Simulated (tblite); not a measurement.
```xyz
17
charge 0, multiplicity 1
F     1.3395   -1.3746    1.6872
C     2.0044   -1.2355    0.5101
F     2.9502   -0.2984    0.7575
O     1.1941   -0.9102   -0.5029
C     0.4546    0.2640   -0.3415
C     0.8381    1.5684   -0.2750
C    -0.3614    2.3114   -0.1403
C    -1.3916    1.4215   -0.1327
N    -0.9002    0.1489   -0.2496
Si   -1.7402   -1.3914   -0.2875
H     2.5108   -2.1869    0.2840
H     1.8384    1.9501   -0.3121
H    -0.4330    3.3777   -0.0617
H    -2.4474    1.5849   -0.0555
H    -1.3956   -2.0449   -1.5478
H    -1.3204   -2.1661    0.8778
H    -3.1475   -1.0067   -0.2198
```

Describe the molecule in this file.

The molecule is C5H7F2NOSi. Its SMILES string is `FC(F)Oc1cccn1[SiH3]`. Independent rings (smallest set): 1 of 5 members, 1 of them aromatic. Among its groups: ether, C–F bond, Si–H bond, Si–N bond. The point group is C1. Coordination: 1 C tetrahedral; 1 O bent; 4 C trigonal planar; 1 N trigonal planar; 1 Si tetrahedral.

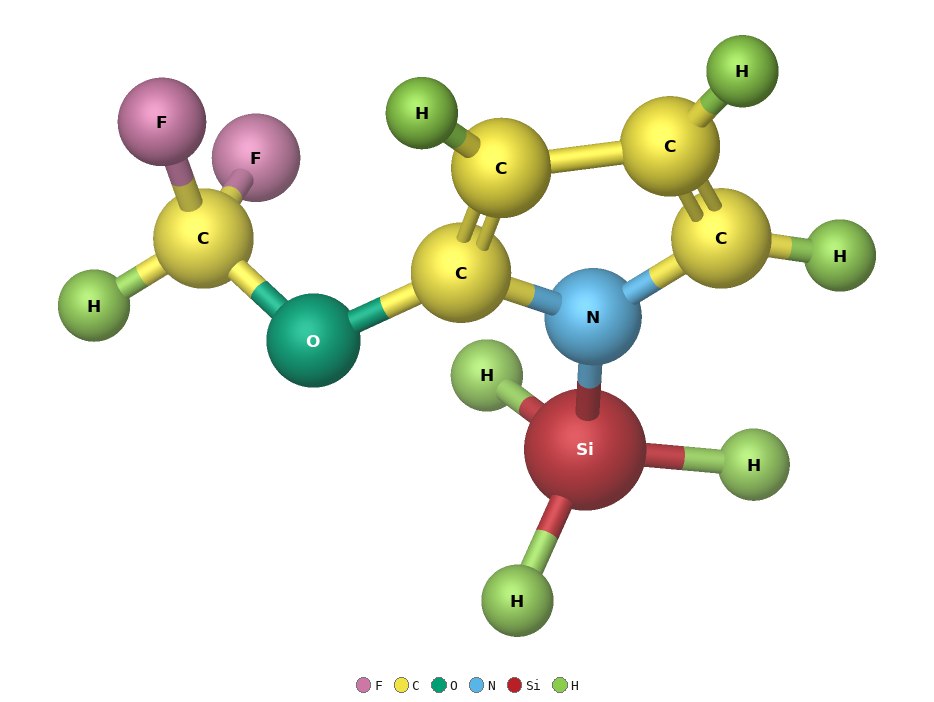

(Drawn from a calculation with tblite.)

Run time: the GFN2-xTB harmonic vibrations run behind this (17 atoms in its input) needed 1.1 s on one thread of Arm Neoverse N1, with a peak memory of 0.18 GiB. The host was shared, so the time is rough.
